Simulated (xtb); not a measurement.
**Calculation of the molecule and its ions, with input and output: SnBH4OF**

The run: calculation of the molecule and its ions of SnBH4OF, SMILES O[BH][SnH2][F]. Method and program: GFN1-xTB (xtb 6.7.1).

The geometry was optimised with GFN1-xTB.

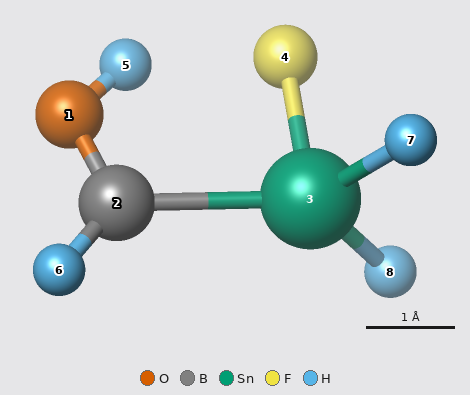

Figure 1. The structure as given in the input (ball-and-stick view, seen at a tilt; atoms are numbered from 1 in the order of the input). Sticks mark near contacts. Bond lengths as drawn: B–H 1.18 Å, B–O 1.31 Å, B–Sn 2.24 Å, F–Sn 1.98 Å, H–O 0.98 Å and H–Sn 1.69 Å.

**Input (input.xyz)**
```
8

O     -0.49839     1.55880    -0.84807
B      0.12029     1.30624     0.28423
Sn     0.31978    -0.90671     0.54860
F     -0.61288    -1.07880    -1.18549
H     -0.75021     0.76191    -1.35176
H      0.47974     2.17527     0.98997
H      1.64778    -1.87842     0.14555
H     -0.70610    -1.93828     1.41696
```

Launched with:
```bash
xtb input.xyz --gfn 1 --acc 0.1 -c 0 --vipea --parallel 1 > run.log
```

**What the program printed**
```
* xtb version 6.7.1
   ID    Z sym.   atoms
    1    8 O      1
    2    5 B      2
    3   50 Sn     3
    4    9 F      4
    5    1 H      5-8

           -------------------------------------------------
          |                Calculation Setup                |
           -------------------------------------------------

          program call               : xtb input.xyz --gfn 1 --acc 0.1 -c 0 --vipea --parallel 1
          coordinate file            : input.xyz
          omp threads                :                     1

           -------------------------------------------------
          |                 G F N 1 - x T B                 |
           -------------------------------------------------

      * Hamiltonian:
        H0-scaling (s, p, d)           1.850000    2.250000    2.000000
        zeta-weighting                 0.000000
      * Dispersion:
        s8                             2.400000
        a1                             0.630000
        a2                             5.000000
        s9                             0.000000
      * Repulsion:
        kExp                           1.500000
        rExp                           1.000000
      * Coulomb:
        alpha                          2.000000
        third order                    atomic
        anisotropic                    false
      * Halogen bond correction:
        rad-scale                      1.300000
        damping                        0.440000

          ...................................................
          :                      SETUP                      :
          :.................................................:
          :  # basis functions                  30          :
          :  # atomic orbitals                  29          :
          :  # shells                           17          :
          :  # electrons                        24          :
          :  # halogen bonds                     0          :
          :  max. iterations                   250          :
          :  Hamiltonian                  GFN1-xTB          :
          :  restarted?                      false          :
          :  GBSA solvation                  false          :
          :  PC potential                    false          :
          :  electronic temp.          300.0000000     K    :
          :  accuracy                    0.1000000          :
          :  -> integral cutoff          0.3500000E+02      :
          :  -> integral neglect         0.1000000E-08      :
          :  -> SCF convergence          0.1000000E-06 Eh   :
          :  -> wf. convergence          0.2000000E-05 e    :
          :  Broyden damping             0.4000000          :
          :  net charge                          0          :
          :  unpaired electrons                  0          :
          ...................................................

 iter      E             dE          RMSdq      gap      omega  full diag
   1    -15.9321653 -0.159322E+02  0.592E+00    4.86       0.0  T
   2    -16.0041360 -0.719706E-01  0.332E+00    4.55       1.0  T
   3    -16.0048253 -0.689368E-03  0.123E+00    4.10       1.0  T
   4    -16.0029753  0.185007E-02  0.767E-01    4.56       1.0  T
   5    -16.0082366 -0.526130E-02  0.915E-02    4.29       1.0  T
   6    -16.0082756 -0.390788E-04  0.324E-02    4.31       1.1  T
   7    -16.0082825 -0.683116E-05  0.113E-02    4.32       3.1  T
   8    -16.0082834 -0.907832E-06  0.280E-03    4.32      12.6  T
   9    -16.0082834 -0.586681E-07  0.175E-04    4.32     202.0  T
  10    -16.0082834  0.122242E-08  0.409E-04    4.32      86.4  T
  11    -16.0082834 -0.126473E-08  0.548E-05    4.32     645.3  T
  12    -16.0082834 -0.223643E-10  0.331E-06    4.32   10692.6  T
  13    -16.0082834 -0.746070E-13  0.684E-07    4.32   51665.3  T

   *** convergence criteria satisfied after 13 iterations ***

         #    Occupation            Energy/Eh            Energy/eV
      -------------------------------------------------------------
         1        2.0000           -0.9368025             -25.4917
       ...           ...                  ...                  ...
         6        2.0000           -0.5777906             -15.7225
         7        2.0000           -0.5298830             -14.4189
         8        2.0000           -0.4882889             -13.2870
         9        2.0000           -0.4788109             -13.0291
        10        2.0000           -0.4724705             -12.8566
        11        2.0000           -0.4592010             -12.4955
        12        2.0000           -0.4332705             -11.7899 (HOMO)
        13                         -0.2745658              -7.4713 (LUMO)
        14                         -0.2400902              -6.5332
        15                         -0.1573609              -4.2820
        16                         -0.1033892              -2.8134
        17                         -0.0935185              -2.5448
       ...                                ...                  ...
        29                          1.2818594              34.8812
      -------------------------------------------------------------
                  HL-Gap            0.1587047 Eh            4.3186 eV
             Fermi-level           -0.3539182 Eh           -9.6306 eV

 SCC (total)                   0 d,  0 h,  0 min,  0.007 sec
 SCC setup                      ...        0 min,  0.000 sec (  1.615%)
 Dispersion                     ...        0 min,  0.000 sec (  0.548%)
 classical contributions        ...        0 min,  0.000 sec (  0.225%)
 integral evaluation            ...        0 min,  0.002 sec ( 23.882%)
 iterations                     ...        0 min,  0.002 sec ( 31.917%)
 molecular gradient             ...        0 min,  0.003 sec ( 39.979%)
 printout                       ...        0 min,  0.000 sec (  1.700%)

         :::::::::::::::::::::::::::::::::::::::::::::::::::::
         ::                     SUMMARY                     ::
         :::::::::::::::::::::::::::::::::::::::::::::::::::::
         :: total energy             -15.938341035494 Eh    ::
         :: gradient norm              0.000075584416 Eh/a0 ::
         :: HOMO-LUMO gap              4.318575490002 eV    ::
         ::.................................................::
         :: SCC energy               -16.008283442057 Eh    ::
         :: -> electrostatic           0.070007627519 Eh    ::
         :: repulsion energy           0.071932233588 Eh    ::
         :: dispersion energy         -0.001989827026 Eh    ::
         :: halogen bond corr.         0.000000000000 Eh    ::
         :: add. restraining           0.000000000000 Eh    ::
         :: total charge               0.000000000000 e     ::
         :::::::::::::::::::::::::::::::::::::::::::::::::::::

           -------------------------------------------------
          |        vertical delta SCC IP calculation        |
           -------------------------------------------------

 iter      E             dE          RMSdq      gap      omega  full diag
   1    -15.4592485 -0.154592E+02  0.143E+00    4.32       0.0  T
   2    -15.4631398 -0.389138E-02  0.885E-01    4.11       1.0  T
   3    -15.4634022 -0.262383E-03  0.376E-01    4.08       1.0  T
   4    -15.4634698 -0.675560E-04  0.766E-02    4.05       1.0  T
   5    -15.4634907 -0.209320E-04  0.308E-02    4.06       1.1  T
   6    -15.4634913 -0.639015E-06  0.828E-03    4.06       4.3  T
   7    -15.4634918 -0.437381E-06  0.291E-03    4.06      12.2  T
   8    -15.4634918 -0.174411E-07  0.105E-03    4.06      33.5  T
   9    -15.4634918 -0.858891E-08  0.358E-04    4.06      98.8  T
  10    -15.4634918 -0.467267E-09  0.959E-05    4.06     368.7  T
  11    -15.4634918 -0.687557E-10  0.156E-06    4.06   22671.2  T
  12    -15.4634918 -0.888178E-14  0.318E-07    4.06  100000.0  T
     SCC iter.                  ...        0 min,  0.002 sec
     gradient                   ...        0 min,  0.003 sec
------------------------------------------------------------------------
empirical IP shift (eV):    4.8455
delta SCC IP (eV):    9.9790
------------------------------------------------------------------------
           -------------------------------------------------
          |        vertical delta SCC EA calculation        |
           -------------------------------------------------

 iter      E             dE          RMSdq      gap      omega  full diag
   1    -16.1116178 -0.161116E+02  0.346E+00    1.07       0.0  T
   2    -16.1454216 -0.338038E-01  0.179E+00    0.14       1.0  T
   3    -16.1525649 -0.714328E-02  0.114E+00    0.47       1.0  T
   4    -16.1534175 -0.852620E-03  0.328E-01    0.35       1.0  T
   5    -16.1535092 -0.916650E-04  0.665E-02    0.33       1.0  T
   6    -16.1535144 -0.521398E-05  0.324E-02    0.33       1.1  T
   7    -16.1535148 -0.450775E-06  0.436E-03    0.33       8.1  T
   8    -16.1535149 -0.658860E-07  0.750E-04    0.33      47.2  T
   9    -16.1535149 -0.156390E-08  0.173E-04    0.33     204.4  T
  10    -16.1535149 -0.151612E-09  0.460E-05    0.33     767.9  T
  11    -16.1535149 -0.785150E-11  0.229E-05    0.33    1544.4  T
  12    -16.1535149 -0.239453E-11  0.715E-06    0.33    4945.5  T
  13    -16.1535149 -0.234479E-12  0.236E-06    0.33   15012.2  T
     SCC iter.                  ...        0 min,  0.002 sec
     gradient                   ...        0 min,  0.003 sec
------------------------------------------------------------------------
empirical EA shift (eV):    4.8455
delta SCC EA (eV):   -0.8936
------------------------------------------------------------------------
           -------------------------------------------------
          |                Property Printout                |
           -------------------------------------------------

    * Orbital Energies and Occupations

         #    Occupation            Energy/Eh            Energy/eV
      -------------------------------------------------------------
         1        2.0000           -0.6893811             -18.7590
         2        2.0000           -0.5572872             -15.1646
         3        2.0000           -0.5299336             -14.4202
         4        2.0000           -0.4151373             -11.2965
         5        2.0000           -0.3506015              -9.5404
         6        2.0000           -0.3236115              -8.8059
         7        2.0000           -0.2868117              -7.8045
         8        2.0000           -0.2765614              -7.5256
         9        2.0000           -0.2667781              -7.2594
        10        2.0000           -0.2585779              -7.0363
        11        2.0000           -0.2488173              -6.7707
        12        2.0000           -0.2045730              -5.5667
        13        0.9984           -0.0180025              -0.4899 (HOMO)
        14        0.0016           -0.0057514              -0.1565 (LUMO)
        15                          0.0761289               2.0716
        16                          0.1200272               3.2661
        17                          0.1222791               3.3274
        18                          0.1262748               3.4361
        19                          0.1504094               4.0928
        20                          0.1719793               4.6798
        21                          0.1745596               4.7500
        22                          0.1987589               5.4085
        23                          0.2585081               7.0344
        24                          0.4952009              13.4751
       ...                                ...                  ...
        29                          1.5081883              41.0399
      -------------------------------------------------------------
                  HL-Gap            0.0122510 Eh            0.3334 eV
             Fermi-level           -0.0615823 Eh           -1.6757 eV

  Mulliken/CM5 charges         n(s)   n(p)   n(d)
     1O    -0.59222 -0.73190   1.678  4.914  0.000
     2B     0.13512 -0.08552   0.842  2.022  0.000
     3Sn   -0.02338 -0.03065   1.890  1.794  0.340
     4F    -0.47916 -0.51091   1.839  5.640  0.000
     5H     0.33479  0.52195   0.665  0.000  0.000
     6H    -0.16431 -0.05009   1.164  0.000  0.000
     7H    -0.10538 -0.05640   1.105  0.000  0.000
     8H    -0.10546 -0.05649   1.105  0.000  0.000

Wiberg/Mayer (AO) data.
largest (>0.10) Wiberg bond orders for each atom

 ---------------------------------------------------------------------------
     #   Z sym  total        # sym  WBO       # sym  WBO       # sym  WBO
 ---------------------------------------------------------------------------
     1   8 O    2.059 --     2 B    1.145     5 H    0.849
     2   5 B    3.224 --     1 O    1.145     6 H    0.945     3 Sn   0.821
                             8 H    0.136     7 H    0.136
     3  50 Sn   3.082 --     2 B    0.821     4 F    0.754     7 H    0.744
                             8 H    0.744
     4   9 F    0.909 --     3 Sn   0.754
     5   1 H    0.919 --     1 O    0.849
     6   1 H    0.984 --     2 B    0.945
     7   1 H    0.997 --     3 Sn   0.744     2 B    0.136
     8   1 H    0.997 --     3 Sn   0.744     2 B    0.136
 ---------------------------------------------------------------------------

Topologies differ in total number of bonds
Writing topology from bond orders to xtbtopo.mol

 dipole moment from electron density (au)
     X       Y       Z
   0.3439  -0.2043   0.6267  total (Debye):    1.890

           -------------------------------------------------
          | TOTAL ENERGY              -16.083572481840 Eh   |
          | GRADIENT NORM               0.162735611079 Eh/α |
          | HOMO-LUMO GAP               0.333366977341 eV   |
           -------------------------------------------------

------------------------------------------------------------------------
------------------------------------------------------------------------
 total:
 *  cpu-time:     0 d,  0 h,  0 min,  0.025 sec
 * ratio c/w:     0.975 speedup
 SCF:
 *  cpu-time:     0 d,  0 h,  0 min,  0.019 sec
 * ratio c/w:     1.000 speedup
```

**Standard error**
```
normal termination of xtb
```

**Summary**

```csv
quantity,value
outcome,converged
electrons treated,24
total energy,−15.938341 hartree
dispersion energy,−0.001990 hartree
basis functions,30
hardware,"1 thread of Intel Xeon @ 2.70GHz, 189 GiB of memory available, shared host"
peak memory,0.07 GiB
```

Settings chosen away from the usual ones: method = gfn1-xtb; task = vipea; x = {"accuracy": 0.1}; geo = {"prev": "A"}.
